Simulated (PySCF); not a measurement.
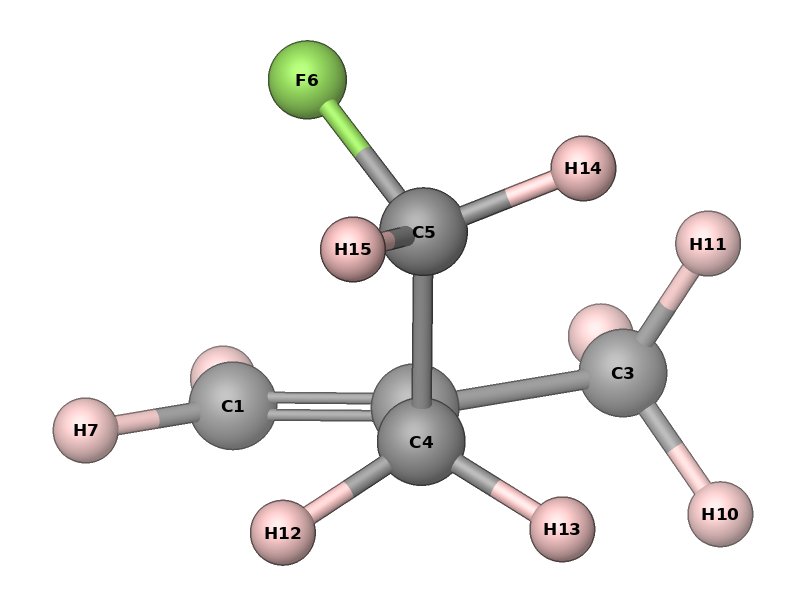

C2 lies behind C4. The molecule seen nearly along the C4–C2 bond, C4 in front. Depth is shown by fading: the farther an atom, the more it takes the colour of the background. Geometry: an image of a reaction path computed with GFN2-xTB, not a minimum.

What is the torsion angle C5–C4–C2–C3? The sign is positive where the front bond must turn clockwise to cover the back bond.

Answer. 85°, about perpendicular.

Timing: the PBE0/pcSseg-1 NMR shielding run behind this (15 atoms in its input) took 12 s on one thread of Intel Xeon Platinum 8375C, with a peak memory of 0.74 GiB. The host was shared, so the time is rough.
